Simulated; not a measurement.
**ReS3: one candidate structure**

Where does ReS3 go from the start given, Cu3Au (L1_2) type (Pm-3m, No. 221)?

Method: DFT PBE, scalar-relativistic, plane waves, PAW.

### 1 The starting structure

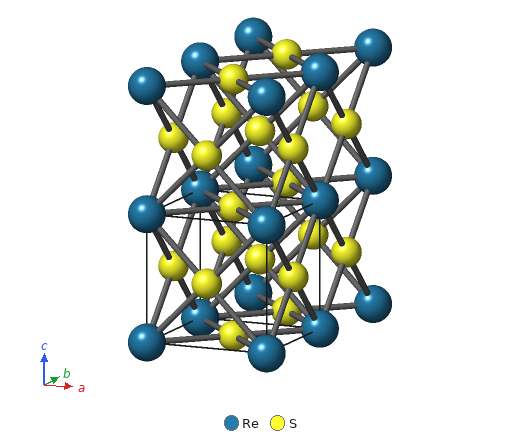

The starting structure, seen slightly off an axis (rhenium blue, sulfur yellow). 1×2×2 cells are drawn. Atoms on the faces are drawn again on the opposite ones.

As a file:

```cif
data_structure
_symmetry_space_group_name_H-M 'P 1'
_symmetry_Int_Tables_number 1
_cell_length_a 4.2309
_cell_length_b 4.2309
_cell_length_c 4.2309
_cell_angle_alpha 90.000
_cell_angle_beta 90.000
_cell_angle_gamma 90.000
_cell_volume 75.74
loop_
_atom_site_label
_atom_site_type_symbol
_atom_site_fract_x
_atom_site_fract_y
_atom_site_fract_z
_atom_site_occupancy
Re1 Re 0.00000 0.00000 0.00000 1
S1 S 0.00000 0.50000 0.50000 1
S2 S 0.50000 0.00000 0.50000 1
S3 S 0.50000 0.50000 0.00000 1
```

This is candidate A: Cu3Au (L1_2) type (Pm-3m, No. 221).

### 2 Probe: one point at the start (candidate A)

input.yaml

```yaml
crystal:
  lattice:
    - [4.2309001621, 0.0, 0.0]
    - [0.0, 4.2309001621, 0.0]
    - [0.0, 0.0, 4.2309001621]
  atoms:
    - { symbol: Re, position: [0.0, 0.0, 0.0], spin: 1.0 }
    - { symbol: S, position: [0.0, 0.5, 0.5] }
    - { symbol: S, position: [0.5, 0.0, 0.5] }
    - { symbol: S, position: [0.5, 0.5, 0.0] }
basis:
  ecutwfc: 420
kpoints:
  mp_grid: { grid: [4, 4, 4] }
hamiltonian:
  xc: pbe
scf:
  occupations: { method: gaussian, width: 0.1 }
  lower_state_search: "off"
output:
  forces: true
  stress: true
  eigenvalues: true
  populations: true
magnetization:
  spin_polarized: true
```

The run is started by

```console
$ dft run input.yaml --threads 1 --pin off --max-ram 2560MiB --backend cpu --events-out ev --progress --plain --runs-dir out
```

The program printed, shortened:

```text
Warning: RAYON_NUM_THREADS=1 ignored (pool sized by the plan → 1); use --threads N
[...]
Pseudopotentials: kind: paw
Pseudopotential: Re, paw, valence charge 15, recommended cutoff 420 eV (normal), Re.paw
Pseudopotential: S, paw, valence charge 6, recommended cutoff 420 eV (normal), S.paw
Functional definition: PBE
[...]
Crystal: 4 atoms, lattice volume = 75.735 Å³
Basis set: ecut = 420 eV, 1419 PW (Γ), exchange–correlation on 60×60×60 points (8 copies of the dense FFT grid, shifted against one another)
Bands: 21, of which v1, the nominal top of the filled ones, is band 17 counted from 1 (16 counted from 0)
Symmetry: 48 space group operations
Space group: Pm-3m (ITA 221), of the structure as read, at distance tolerance 4.2e-5 Å
Magnetic group: BNS 221.92 (UNI 1594), of the structure as read, at distance tolerance 4.2e-5 Å
k-points: 10 of 64
[...]
Starting moments: Σ|m| = 1 μB on 1 of 4 sites
[...]
SCF iter   1: F=—  HF=-13568.387701 eV  |F-HF|=—  |Δ(HF+E_count)|=         —  Δρ=4.15e-2 (↑2.85e-2 ↓4.15e-2)  dr2=8.05e0  dr2_m=1.46e-1  M=0.736 μB ∫|m|=0.766 μB  β_m=0.30  ethr=3.10e-3  ⟨swp⟩=5.3  Hψ=1785  notcnv=0
[...]
spin=Collinear: Kerker preconditioning applied to the charge; magnetization (m = ρ↑ − ρ↓) channel mixes plain (no charge-response kernel on spin).
[...]
SCF converged after 21 iterations
Magnetization: 1.2474 μB (17.1237 up, 15.8763 down)
Absolute magnetization: 1.2904 μB (∫|ρ↑−ρ↓|, with the PAW one-centre terms)
Spin contamination: 0.0092 ħ² per cell (⟨S²⟩ above its minimum at these occupations)
Per-site moments (μB) at R_I (Å): [(0.5561388350375714, 1.2340755054969716), (0.1850495833394948, 1.2340755054969716), (0.18504958333949437, 1.2340755054969716), (0.18504958333949476, 1.2340755054969716)]
Free energy (F): -13567.826279 eV
[...]
E sigma→0 (E₀):  -13567.815607 eV
Entropy (-TS):   -0.021343 eV (-5.336 meV/atom)
Fermi energy:    9.795932 eV
[...]
--- Forces (eV/Å), atoms counted from 1 ---
  atom   1  Re    -0.00000000    -0.00000000     0.00000000
  atom   2  S      0.00000000     0.00000000    -0.00000000
  atom   3  S     -0.00000000    -0.00000000     0.00000000
  atom   4  S      0.00000000     0.00000000     0.00000000
[...]
--- Stress (GPa, compression-positive) ---
      -17.732094       0.000000       0.000000
       -0.000000     -17.732094       0.000000
        0.000000      -0.000000     -17.732094
  P = ⅓ Tr σ = -17.7321 GPa (-177.321 kbar)
--- Band table (eV; the first three rows and the last of 20) ---
  k-point 0 ↑: bands = ["-70.5900", "-32.4560", "-32.4560", "-32.4560", "-5.3644", "-1.7575", "-1.7575", "4.6503", "4.6503", "4.6503", "8.3439", "8.3439", "8.3439", "8.5658", "8.5658", "8.6265", "8.6265", "8.6265", "9.4017", "10.2629", "10.2629"]
[...]
--- Löwdin populations: 4 sites ---
  site symbol       q [e]    m [muB]
     0     Re     14.4642     0.6224
     1      S      6.1010     0.2025
     2      S      6.1010     0.2025
     3      S      6.1010     0.2025
  spilling = 0.007056 (of n_electrons = 33.000000)
```

Run time: 2.3 s. Hardware: 1 thread of Intel Xeon 6975P-C (Granite Rapids), shared host; peak memory 0.35 GiB.

Site by site:

```csv
atom,moment in the atom's sphere (μB),Löwdin electrons
Re1,0.56,14.46
S2,0.19,6.10
S3,0.19,6.10
S4,0.19,6.10
```

The Löwdin counts miss 0.23 of the 33 electrons, which the atomic orbitals do not span, so they are no charges.

From the probe: pressure -17.7 GPa, largest force 0.00 eV/Å, gap on this mesh none (metal). With stress or forces this large, a rough relaxation on a coarse mesh goes ahead of the careful one.

### 3 A loose first relaxation (candidate A)

input.yaml

```yaml
crystal:
  lattice:
    - [4.2309001621, 0.0, 0.0]
    - [0.0, 4.2309001621, 0.0]
    - [0.0, 0.0, 4.2309001621]
  atoms:
    - { symbol: Re, position: [0.0, 0.0, 0.0], spin: 0.61 }
    - { symbol: S, position: [0.0, 0.5, 0.5], spin: 0.2 }
    - { symbol: S, position: [0.5, 0.0, 0.5], spin: 0.2 }
    - { symbol: S, position: [0.5, 0.5, 0.0], spin: 0.2 }
basis:
  ecutwfc: 420
kpoints:
  mp_grid: { grid: [4, 4, 4] }
hamiltonian:
  xc: pbe
scf:
  occupations: { method: gaussian, width: 0.1 }
  lower_state_search: "off"
output:
  forces: true
  stress: true
  eigenvalues: true
  populations: true
magnetization:
  spin_polarized: true
relax:
  adjacent_minimum: "off"
  f_tol: 0.04
  max_steps: 70
  cell: { stress_tol: 0.4 }
```

The run is started by

```console
$ dft run input.yaml --threads 1 --pin off --max-ram 2560MiB --backend cpu --events-out ev --progress --plain --runs-dir out
```

The program printed:

```text
Warning: RAYON_NUM_THREADS=1 ignored (pool sized by the plan → 1); use --threads N
Engine: dft, x86_64-unknown-linux-gnu
[... 4 set-up lines as earlier in the session ...]
  parameter kappa = 0.804
  parameter beta = 0.06672455060314922
  exchange = pbe_x(kappa = kappa, mu = beta*pi^2/3)
  correlation = pbe_c(beta = beta)
Crystal: 4 atoms, lattice volume = 75.735 Å³
Basis set: ecut = 420 eV, 1419 PW (Γ), exchange–correlation on 60×60×60 points (8 copies of the dense FFT grid, shifted against one another)
Bands: 22, of which v1, the nominal top of the filled ones, is band 17 counted from 1 (16 counted from 0)
[... 2 set-up lines as earlier in the session ...]
Magnetic group: BNS 221.92 (UNI 1594), of the structure as read, at distance tolerance 4.2e-5 Å
k-points: 10 of 64
Non-local potential: Re, projectors of the file, l = 0: 3, l = 1: 2, l = 2: 2, l = 3: 1
Non-local potential: S, projectors of the file, l = 0: 2, l = 1: 2, l = 2: 2
PAW form: soft (Blöchl's): semilocal exchange-correlation on the pseudo side does not see the compensation charge
PAW one-centre angular grid: Re, 590 points (default); XC on 64 Gauss nodes
PAW one-centre angular grid: S, 110 points (default); XC on 64 Gauss nodes
Initial density: superposition of atomic densities (chi_scale 0.1, normalization cell, long waves kept (reshape's long-wave potential 0.00 eV rms))
Starting moments: Σ|m| = 1.21 μB on 4 of 4 sites
Initial wavefunctions: pseudopotential atomic-orbital guess
Functional: x = pbe(κ = 0.804, μ = 0.2195149727645171), c = pbe(β = 0.06672455060314922)
SCF iter   1: F=—  HF=-13568.405746 eV  |F-HF|=—  |Δ(HF+E_count)|=         —  Δρ=3.59e-2 (↑3.14e-2 ↓3.59e-2)  dr2=7.96e0  dr2_m=6.09e-2  M=0.726 μB ∫|m|=0.726 μB  β_m=0.30  ethr=3.10e-3  ⟨swp⟩=5.5  Hψ=1843  notcnv=0
preconditioner: auto → Kerker (q_TF=auto, 2.376 Å⁻¹)  [metal: Δε(μ)=0.017 eV  Ē_g=6.319 eV  σ=0.100 eV  W_gap=0.10  n_scr=18 (ndim 8)  ℏωp=21.3 eV  f_vac=0.000  D(μ)=5.05/eV (n_scr^D=56)]
spin=Collinear: Kerker preconditioning applied to the charge; magnetization (m = ρ↑ − ρ↓) channel mixes plain (no charge-response kernel on spin).
SCF iter   2: F=—  HF=-13567.860985 eV  |F-HF|=—  |Δ(HF+E_count)|=   5.45e-1  Δρ=1.95e-2 (↑1.95e-2 ↓1.03e-2)  dr2=1.11e0  dr2_m=4.22e-2  M=0.758 μB ∫|m|=0.760 μB  β_m=0.30  ethr=3.10e-3  ⟨swp⟩=2.0  Hψ=747  notcnv=0  defer=6
SCF iter   3: F=—  HF=-13567.813502 eV  |F-HF|=—  |Δ(HF+E_count)|=   4.75e-2  Δρ=8.81e-3 (↑8.81e-3 ↓6.72e-3)  dr2=1.02e-1  dr2_m=1.49e-2  M=0.825 μB ∫|m|=0.826 μB  β_m=0.30  ethr=3.10e-3  ⟨swp⟩=1.4  Hψ=551  notcnv=0  defer=5
SCF iter   4: F=—  HF=-13567.837980 eV  |F-HF|=—  |Δ(HF+E_count)|=   2.45e-2  Δρ=1.11e-2 (↑1.11e-2 ↓7.03e-3)  dr2=4.83e-1  dr2_m=1.40e-2  M=0.778 μB ∫|m|=0.788 μB  β_m=0.30  ethr=3.09e-4  ⟨swp⟩=2.0  Hψ=840  notcnv=0  defer=8
SCF iter   5: F=—  HF=-13567.813732 eV  |F-HF|=—  |Δ(HF+E_count)|=   2.42e-2  Δρ=2.99e-3 (↑2.44e-3 ↓2.99e-3)  dr2=5.71e-3  dr2_m=4.49e-3  M=0.846 μB ∫|m|=0.851 μB  β_m=1.00  ethr=3.09e-4  ⟨swp⟩=1.6  Hψ=574  notcnv=0  defer=7
SCF iter   6: F=—  HF=-13567.820364 eV  |F-HF|=—  |Δ(HF+E_count)|=   6.63e-3  Δρ=2.40e-3 (↑2.40e-3 ↓1.88e-3)  dr2=1.71e-2  dr2_m=1.60e-3  M=0.936 μB ∫|m|=0.956 μB  β_m=1.00  ethr=1.73e-5  ⟨swp⟩=2.0  Hψ=717  notcnv=0  defer=7
SCF iter   7: F=—  HF=-13567.822398 eV  |F-HF|=—  |Δ(HF+E_count)|=   2.03e-3  Δρ=1.40e-3 (↑1.40e-3 ↓1.38e-3)  dr2=6.23e-5  dr2_m=1.31e-3  M=1.044 μB ∫|m|=1.065 μB  β_m=1.00  ethr=1.73e-5  ⟨swp⟩=2.3  Hψ=701  notcnv=0  defer=7
SCF iter   8: F=—  HF=-13567.824630 eV  |F-HF|=—  |Δ(HF+E_count)|=   2.23e-3  Δρ=1.09e-3 (↑1.09e-3 ↓1.08e-3)  dr2=1.34e-4  dr2_m=7.85e-4  M=1.127 μB ∫|m|=1.150 μB  β_m=1.00  ethr=1.89e-7  ⟨swp⟩=3.0  Hψ=912  notcnv=0  defer=6
SCF iter   9: F=—  HF=-13567.825735 eV  |F-HF|=—  |Δ(HF+E_count)|=   1.10e-3  Δρ=7.50e-4 (↑7.50e-4 ↓6.29e-4)  dr2=2.93e-4  dr2_m=2.94e-4  M=1.176 μB ∫|m|=1.201 μB  β_m=1.00  ethr=1.89e-7  ⟨swp⟩=2.1  Hψ=839  notcnv=0  defer=6
SCF iter  10: F=—  HF=-13567.826086 eV  |F-HF|=—  |Δ(HF+E_count)|=   3.51e-4  Δρ=4.92e-4 (↑4.13e-4 ↓4.92e-4)  dr2=2.53e-4  dr2_m=1.17e-4  M=1.204 μB ∫|m|=1.232 μB  β_m=0.30  ethr=1.89e-7  ⟨swp⟩=2.0  Hψ=768  notcnv=0  defer=6
Mixer restart at iter 10: flushing history
spin-set hold released at iteration 10 (site moments contracting): the magnetisation degrees of freedom join the quasi-Newton model from the next iteration; the mixer history was flushed
SCF iter  11: F=—  HF=-13567.826055 eV  |F-HF|=—  |Δ(HF+E_count)|=   3.11e-5  Δρ=3.96e-4 (↑3.96e-4 ↓3.27e-4)  dr2=2.91e-5  dr2_m=8.51e-5  M=1.206 μB ∫|m|=1.235 μB  β_m=0.51  ethr=1.89e-7  ⟨swp⟩=2.5  Hψ=687  notcnv=0  defer=6
SCF iter  12: F=—  HF=-13567.826076 eV  |F-HF|=—  |Δ(HF+E_count)|=   2.12e-5  Δρ=3.63e-4 (↑2.66e-4 ↓3.63e-4)  dr2=5.87e-5  dr2_m=6.43e-5  M=1.214 μB ∫|m|=1.244 μB  β_m=0.75  ethr=8.82e-8  ⟨swp⟩=2.2  Hψ=732  notcnv=0  defer=6
SCF iter  13: F=—  HF=-13567.826175 eV  |F-HF|=—  |Δ(HF+E_count)|=   9.88e-5  Δρ=2.04e-4 (↑2.04e-4 ↓2.04e-4)  dr2=2.96e-7  dr2_m=2.87e-5  M=1.226 μB ∫|m|=1.260 μB  β_m=0.59  ethr=8.82e-8  ⟨swp⟩=2.0  Hψ=758  notcnv=0  defer=6
SCF iter  14: F=—  HF=-13567.826248 eV  |F-HF|=—  |Δ(HF+E_count)|=   7.36e-5  Δρ=1.33e-4 (↑1.33e-4 ↓8.64e-5)  dr2=4.65e-6  dr2_m=8.25e-6  M=1.238 μB ∫|m|=1.276 μB  β_m=0.94  ethr=8.97e-10  ⟨swp⟩=3.2  Hψ=1073  notcnv=0  defer=6
SCF iter  15: F=—  HF=-13567.826278 eV  |F-HF|=—  |Δ(HF+E_count)|=   2.94e-5  Δρ=4.77e-5 (↑4.77e-5 ↓2.90e-5)  dr2=2.88e-6  dr2_m=8.25e-7  M=1.247 μB ∫|m|=1.291 μB  β_m=0.97  ethr=8.97e-10  ⟨swp⟩=3.2  Hψ=1042  notcnv=0  defer=6
iter 16 did not close the SCF: its close was put off for a magnetic moment that had not settled (scf_convergence_deferred on its scf_iter line)
SCF iter  16: F=-13567.826279 eV  HF=-13567.826279 eV  |F-HF|=9.13e-9  |Δ(HF+E_count)|=   1.34e-6  Δρ=5.63e-6 (↑5.63e-6 ↓3.42e-6)  dr2=9.03e-9  dr2_m=9.97e-9  M=1.247 μB ∫|m|=1.291 μB  β_m=0.98  ethr=3.03e-10  ⟨swp⟩=4.0  Hψ=1918  notcnv=0
iter 17 did not close the SCF: its close was put off for a magnetic moment that had not settled (scf_convergence_deferred on its scf_iter line)
SCF iter  17: F=-13567.826279 eV  HF=-13567.826279 eV  |F-HF|=9.09e-12  |Δ(HF+E_count)|=   1.22e-8  Δρ=2.00e-6 (↑1.27e-6 ↓2.00e-6)  dr2=2.72e-9  dr2_m=1.70e-9  M=1.248 μB ∫|m|=1.291 μB  β_m=0.99  ethr=2.74e-11  ⟨swp⟩=1.9  Hψ=1291  notcnv=0
SCF iter  18: F=-13567.826279 eV  HF=-13567.826279 eV  |F-HF|=2.00e-11  |Δ(HF+E_count)|=   4.93e-9  Δρ=3.97e-7 (↑3.97e-7 ↓3.45e-7)  dr2=1.61e-10  dr2_m=8.04e-11  M=1.247 μB ∫|m|=1.291 μB  ethr=8.23e-12  ⟨swp⟩=1.0  Hψ=1297  notcnv=0
SCF 1 converged in 18 iterations: F = -13567.826279 eV  dr2 = 1.61e-10
relax step   1: F+E_penalty+E_count = -13567.82627899 eV  Δ(F+E_penalty+E_count) = +0.000e0 eV  max|allowed force component| = 4.914e-30 eV/Å  Δτ_max = 0.0000 Å  P = -17.732 GPa  Ω = 75.735 Å³  (18 SCF iters, dr2 threshold 1.00e-7 eV, accepted)
[... 22 lines left out ...]
relax step   2: F+E_penalty+E_count = -13568.76472768 eV  Δ(F+E_penalty+E_count) = -9.384e-1 eV  max|allowed force component| = 1.709e-30 eV/Å  Δτ_max = 0.0000 Å  P = -9.268 GPa  Ω = 65.190 Å³  energy of the carried Pulay correction = +1.817e-3 eV  (9 SCF iters, dr2 threshold 4.00e-7 eV, accepted)
[... 21 lines left out ...]
relax step   3: F+E_penalty+E_count = -13568.88625485 eV  Δ(F+E_penalty+E_count) = -1.215e-1 eV  max|allowed force component| = 4.273e-30 eV/Å  Δτ_max = 0.0000 Å  P = +6.759 GPa  Ω = 56.603 Å³  energy of the carried Pulay correction = +3.512e-3 eV  (10 SCF iters, dr2 threshold 4.00e-7 eV, accepted)
[... 18 lines left out ...]
relax step   4: F+E_penalty+E_count = -13568.94275963 eV  Δ(F+E_penalty+E_count) = -5.650e-2 eV  max|allowed force component| = 9.203e-31 eV/Å  Δτ_max = 0.0000 Å  P = -0.481 GPa  Ω = 59.718 Å³  energy of the carried Pulay correction = +2.872e-3 eV  (10 SCF iters, dr2 threshold 4.00e-7 eV, accepted)
[... 15 lines left out ...]
relax step   5: F+E_penalty+E_count = -13568.94316970 eV  Δ(F+E_penalty+E_count) = -4.101e-4 eV  max|allowed force component| = 9.664e-30 eV/Å  Δτ_max = 0.0000 Å  P = -0.017 GPa  Ω = 59.485 Å³  energy of the carried Pulay correction = +2.919e-3 eV  (8 SCF iters, dr2 threshold 4.00e-7 eV, accepted)
[... 13 lines left out ...]
relax step   6: F+E_penalty+E_count = -13568.94063458 eV  Δ(F+E_penalty+E_count) = +2.535e-3 eV  max|allowed force component| = 5.897e-30 eV/Å  Δτ_max = 0.0000 Å  P = -0.027 GPa  Ω = 59.485 Å³  stress off target by 2.68e-2 GPa  SCF on the basis re-selected at this cell (its energy is not comparable with the rows above)  (6 SCF iters)
basis re-selected at this cell: Δ(F+E_penalty+E_count) = +2.535e-3 eV, ΔP = -0.010 GPa vs the last step (what re-selecting the basis moved, of the pressure what is left beyond the Pulay correction that the steps carried, after the strain that the cell walked since its last selection, with what the two solves' SCF thresholds leave and, on support functions, any second-order correction that the steps lacked; it is no measure of the basis error at this ecutwfc). The dense FFT grid was sized anew with the basis: this SCF ran on 27×27×27 points, the steps before it on 30×30×30, so part of this shift can come from that change (see relax.cell in the input reference). This SCF's stress stands 2.68e-2 GPa from its target on what of the cell is left free (relax.cell.stress_tol is 4.00e-1 GPa) and its largest allowed force component is 5.90e-30 eV/Å (relax.f_tol is 4.00e-2 eV/Å): within both
SCF converged after 6 iterations
Magnetization: 0.9643 μB (16.9822 up, 16.0178 down)
Absolute magnetization: 0.9653 μB (∫|ρ↑−ρ↓|, with the PAW one-centre terms)
Spin contamination: 0.0023 ħ² per cell (⟨S²⟩ above its minimum at these occupations)
Per-site moments (μB) at R_I (Å): [(0.3271477495965716, 1.1386172887744708), (0.164005375166407, 1.1386172887744708), (0.16400537516640717, 1.1386172887744708), (0.1640053751664072, 1.1386172887744708)]
Free energy (F): -13568.940635 eV
Harris-Foulkes:  -13568.940635 eV  (|F-HF|=2.00e-11)
Internal energy: -13568.915685 eV  (E = F + TS)
E sigma→0 (E₀):  -13568.928160 eV
Entropy (-TS):   -0.024950 eV (-6.237 meV/atom)
Fermi energy:    14.177945 eV
--- Per-component energies (eV) ---
  E_band       = -99.681568
  E_kinetic    = 855.158461
  E_local      = -1342.271746  (includes V_loc(G=0)·N_el)
  E_nonlocal   = 141.691358
  E_hartree    = 483.004059
  E_xc         = -691.396670
  E_vxc        = -561.936025  (∫ρ·V_xc dr)
  E_paw        = -10460.239021  (= ΣΔE_a)
  E_vpaw       = -158.331229  (= ΣTr[D̂ρ^β])
  E_aug_tail   = -0.000075  (compensation charges beyond the density's cutoff)
  E_ewald      = -2554.862051
  E_smearing   = -0.024950  (= −TS)
  E_closure    = 0.000000  (closes the sum)
  Σ components = -13568.940635   (vs F -13568.940635, Δ=0.00e0)
--- Forces (eV/Å), atoms counted from 1 ---
  atom   1  Re    -0.00000000    -0.00000000    -0.00000000
  atom   2  S      0.00000000    -0.00000000     0.00000000
  atom   3  S     -0.00000000     0.00000000     0.00000000
  atom   4  S      0.00000000    -0.00000000     0.00000000
  max |Σ_I F_I| component: 7.10e-30 eV/Å
--- Stress (GPa, compression-positive) ---
       -0.026797       0.000000       0.000000
        0.000000      -0.026797      -0.000000
        0.000000      -0.000000      -0.026797
  P = ⅓ Tr σ = -0.0268 GPa (-0.268 kbar)
--- Band table (eV; the first three rows and the last of 20) ---
  k-point 0 ↑: bands = ["-66.2048", "-28.1118", "-28.1118", "-28.1118", "-3.2455", "2.1988", "2.1988", "7.3845", "7.3845", "7.3845", "12.2714", "12.2714", "12.2714", "12.3587", "12.3587", "12.3587", "12.5907", "12.5907", "13.4655", "15.0619", "15.0619", "15.0619"]
  k-point 1 ↑: bands = ["-66.2047", "-28.1195", "-28.1111", "-28.1111", "-2.7312", "0.9879", "2.4187", "7.4855", "7.4855", "8.2261", "9.7168", "10.6984", "10.6984", "12.4741", "12.7836", "13.6393", "13.9417", "13.9417", "15.0356", "15.0356", "15.3856", "15.3950"]
  k-point 2 ↑: bands = ["-66.2046", "-28.1273", "-28.1104", "-28.1104", "-1.6759", "-0.6148", "2.6770", "7.5708", "7.5708", "8.5637", "9.5902", "10.2633", "10.2633", "11.3763", "12.5975", "13.1721", "13.1721", "13.5935", "16.7517", "16.8890", "16.8890", "18.7424"]
  k-point 9 ↓: bands = ["-66.0347", "-27.9020", "-27.9020", "-27.9020", "0.5137", "0.5137", "0.5137", "5.7282", "6.9028", "6.9028", "6.9028", "12.5399", "13.8175", "13.8175", "14.3248", "14.3248", "14.3248", "15.4626", "15.4626", "15.4626", "15.9934", "15.9934"]
--- Relaxed structure (5 steps of the walk, 5 accepted, 1 SCFs on fresh bases) ---
  F+E_penalty+E_count = -13568.94063458 eV   max|allowed force component| = 5.897e-30 eV/Å   (the final SCF, on the basis selected at the relaxed cell)
  cell:  # Å, volume = 59.4849 Å³
    - [3.903631544575369, 1.0432120532097526e-33, -2.7284007545485843e-34]
    - [1.0432120532097526e-33, 3.9036315445753695, 0.0]
    - [1.7814851985581928e-33, 0.0, 3.903631544575369]
  atoms:
    - { symbol: Re, position: [1.9915250145060195e-35, 3.319208357506008e-36, 4.741726225021981e-37] }
    - { symbol: S, position: [-2.2760285880063895e-35, 0.5, 0.5000000000000001] }
    - { symbol: S, position: [0.5000000000000001, 5.2158988475148e-36, 0.5000000000000001] }
    - { symbol: S, position: [0.5000000000000001, 0.5, -1.4225178675048727e-36] }
--- Löwdin populations: 4 sites ---
  site symbol       q [e]    m [muB]
     0     Re     14.5893     0.3718
     1      S      6.0037     0.1856
     2      S      6.0037     0.1856
     3      S      6.0037     0.1856
  spilling = 0.012107 (of n_electrons = 33.000000)
```

It took 9 s on 1 thread of Intel Xeon 6975P-C (Granite Rapids), shared host; peak memory 0.35 GiB.

Step by step:

```
step  E - E(step 1) (eV/cell)  largest force component (eV/Å)  pressure (GPa)  volume (Å³)
   1                   0.0000                          0.0000          -17.73        75.74
   2                  -0.9384                          0.0000           -9.27        65.19
   3                  -1.0600                          0.0000            6.76        56.60
   4                  -1.1165                          0.0000           -0.48        59.72
   5                  -1.1169                          0.0000           -0.02        59.48
   6                  -1.1144                          0.0000           -0.03        59.48
```

Step 1 is the start. Step 6 repeats the geometry before it on a plane-wave basis chosen anew for that cell, so its energy need not be comparable with the rows above.

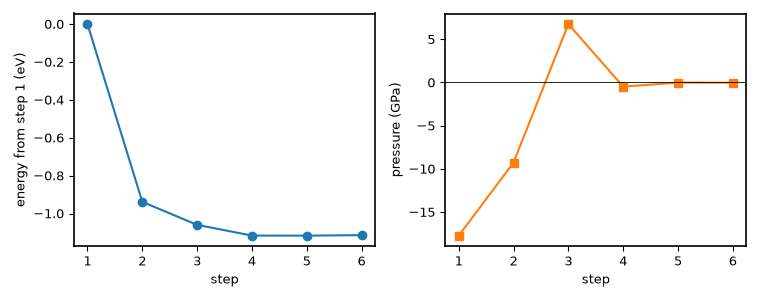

Energy and pressure along the relaxation.

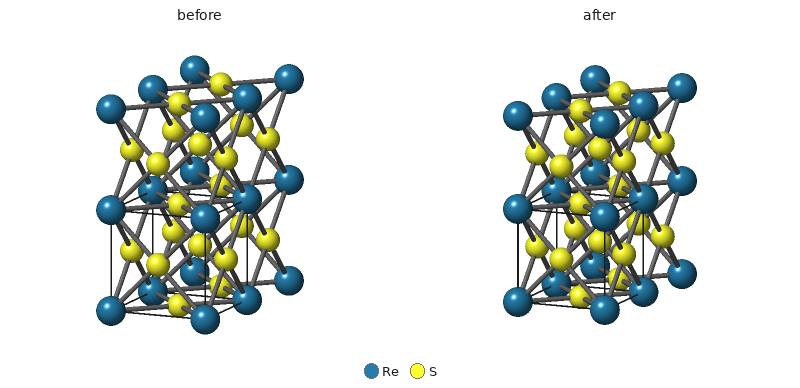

The structure before (left) and after (right) the relaxation, drawn at the same scale.

|  | before | after | change |
| --- | --- | --- | --- |
| a (Å) | 4.231 | 3.904 | -7.7 % |
| b (Å) | 4.231 | 3.904 | -7.7 % |
| c (Å) | 4.231 | 3.904 | -7.7 % |
| volume (Å³/atom) | 18.93 | 14.87 | -21.5 % |
| shortest distance (Å) | 2.992 | 2.760 | -7.7 % |
| space group (0.01 Å) | Pm-3m | Pm-3m | same |

Forces and stress were held to the start's 48 operations: a distortion of lower symmetry was not tested.

By site:

```csv
atom,moment in the atom's sphere (μB),Löwdin electrons
Re1,0.33,14.59
S2,0.16,6.00
S3,0.16,6.00
S4,0.16,6.00
```

The Löwdin counts miss 0.40 of the 33 electrons, which the atomic orbitals do not span, so they are no charges.

[end of part 1 of 2]
